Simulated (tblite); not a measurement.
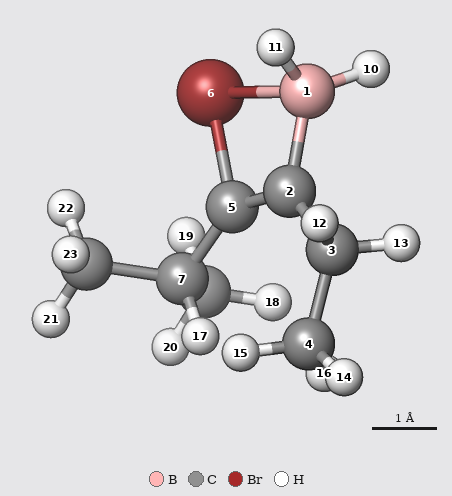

The structure as given in the input (ball-and-stick view, seen at a tilt; atoms are numbered from 1 in the order of the input). Bond lengths as drawn: Br–C 2.00 Å, B–Br 2.27 Å, B–C 1.59 Å, B–H 1.17 Å, C–C 1.32 to 1.53 Å and C–H 1.09 to 1.10 Å.

# Run report: C7H14BBr, frequency calculation

System: C7H14BBr.
Method: GFN2-xTB harmonic vibrations, gas phase (tblite 0.8.0).

It belongs to a series of runs on one base structure; here: H on C replaced by C2H5.

Input:
```
{"job": {"kind": "ir", "xc": "GFN2-xTB", "basis": "xTB"}, "charge": 0, "multiplicity": 1}
B     -1.605968     2.075092     0.848630
C     -1.207396     0.638358     0.291580
C     -2.199495    -0.415373    -0.085069
C     -1.678467    -1.742220    -0.623150
C      0.115136     0.638586     0.257375
Br     0.631414     2.446235     0.937913
C      1.258539    -0.242146    -0.112298
C      2.140902    -0.536007     1.101956
C      2.081013     0.374565    -1.245014
H     -1.955759     2.147461     1.967693
H     -1.997645     2.869713     0.076804
H     -2.868437     0.035846    -0.825890
H     -2.810822    -0.602692     0.804411
H     -2.519520    -2.389564    -0.864661
H     -1.097660    -1.593332    -1.530924
H     -1.065070    -2.250506     0.117902
H      0.829701    -1.183469    -0.466372
H      1.554587    -0.976047     1.906300
H      2.597434     0.381568     1.468182
H      2.932834    -1.230144     0.831043
H      2.867573    -0.310002    -1.553239
H      2.543015     1.303119    -0.914973
H      1.449340     0.587944    -2.105182
```

The first line tells a small driver script what to run in tblite; the rest is the geometry in Å.

Machine: 1 CPU thread, shared host.

Run as:
```bash
OMP_NUM_THREADS=1 python <driver script> task.json out
```

Output:
```
mode    cm-1     km/mol
  1      41.5      0.44
  2      45.0      0.14
  3     121.0      0.04
  4     161.5      0.50
  5     163.2      0.12
  6     178.2      0.95
  7     219.0      0.02
  8     224.3      3.52
  9     233.4      1.13
 10     293.5      0.12
 11     304.6      4.72
 12     347.2      0.21
 13     363.5      1.51
 14     385.5      1.28
 15     491.9      1.96
 16     525.1      0.93
 17     554.6      1.42
 18     709.7      9.20
 19     769.8     43.13
 20     773.6     12.24
 21     849.9      0.50
 22     888.7     20.75
 23     916.2    163.69
 24     947.6      2.32
 25     975.8     12.35
 26     984.8      0.02
 27    1035.3      5.08
 28    1076.9      0.08
 29    1085.4      2.35
 30    1098.4     35.61
 31    1132.9      3.47
 32    1153.9     13.42
 33    1173.3     50.22
 34    1192.0     20.76
 35    1248.3      0.05
 36    1280.8      1.37
 37    1288.6      7.60
 38    1347.8      8.41
 39    1405.6      7.88
 40    1408.6      2.19
 41    1420.0      6.06
 42    1463.5      3.43
 43    1489.9      0.83
 44    1493.4      0.06
 45    1501.4      6.95
 46    1503.0      8.89
 47    1510.6      3.77
 48    1513.9      3.12
 49    1719.8      8.27
 50    2587.0    103.75
 51    2614.6    105.05
 52    2929.1     24.31
 53    2953.4     24.79
 54    2968.2      4.11
 55    3023.3     54.93
 56    3027.7     16.50
 57    3031.0      8.26
 58    3031.4     41.23
 59    3031.6     15.65
 60    3033.6      2.50
 61    3034.5     85.53
 62    3038.9     11.12
 63    3041.7     39.91
```

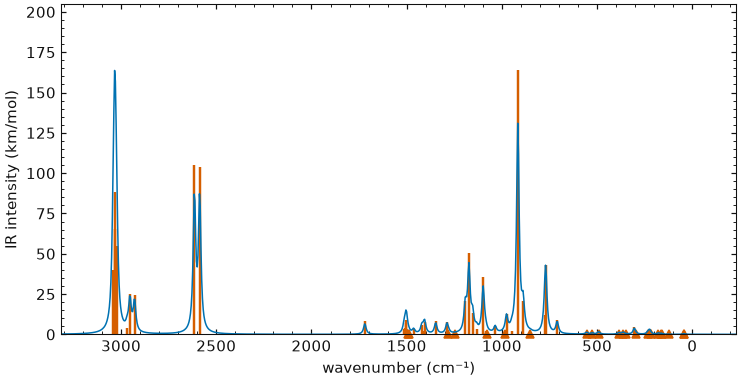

Harmonic infrared spectrum, unscaled: sticks (degenerate modes added up, dark ones marked on the axis) with a Lorentzian envelope of 16 cm⁻¹ full width, scaled to the tallest stick. 63 modes from 42 to 3042 cm⁻¹, none imaginary. The strongest line is at 916 cm⁻¹ (164 km/mol).

Summary:

- outcome: converged
- total energy: −746.2235 eV
- zero-point energy: 120.5960 kcal/mol
- wall time: 1.9 s
- peak memory: 0.18 GiB

Hardware used: one thread of Arm Neoverse N1. The machine was shared with other jobs.
